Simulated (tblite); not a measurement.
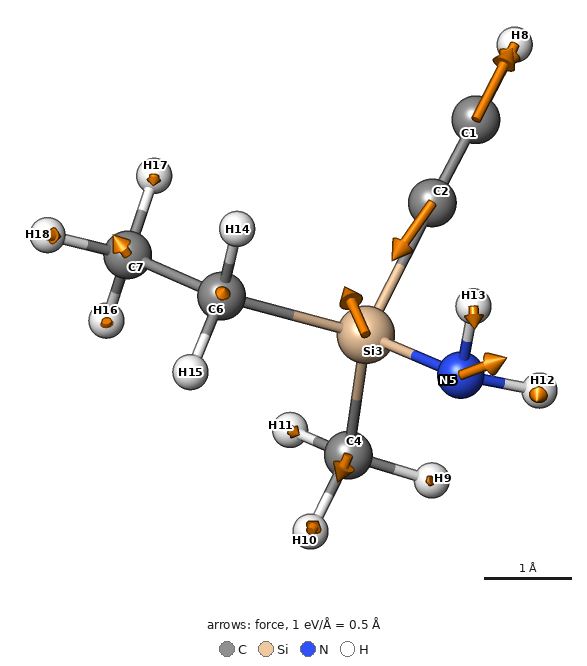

Starting geometry of C₅H₁₁NSi with the computed forces as orange arrows. Style: ball-and-stick. Shown face on.

Computed with GFN2-xTB geometry optimisation, gas phase (tblite). 

Question: Is this structure relaxed? If not, where do the atoms go?

Answer: It isn't relaxed: the largest force vector, on C1, is 2.07 eV/Å. The final displacements have little in common with the starting forces (cosine between the two patterns 0.16). After 70 geometry steps the energy has fallen by 0.217 eV. The atom that moves furthest after the best rigid fit is H13 (0.40 Å). By element the largest moves are H 0.40 Å, C 0.24 Å, N 0.08 Å, Si 0.05 Å. Some distances before and after: Si3–C4 1.868 → 1.899 Å, C2–Si3 1.893 → 1.868 Å, Si3–N5 1.707 → 1.730 Å, C1–H8 1.075 → 1.053 Å. Bond angles that change, for instance: Si3–N5–H12 108.3° → 118.7°, Si3–N5–H13 108.8° → 119.0°, C2–Si3–N5 106.1° → 114.7°.

Time and hardware: the GFN2-xTB geometry optimisation behind this (18 atoms in its input) took 0.8 s (wall time) on one thread of Arm Neoverse N1, with a peak memory of 0.18 GiB. The host was shared with other jobs.
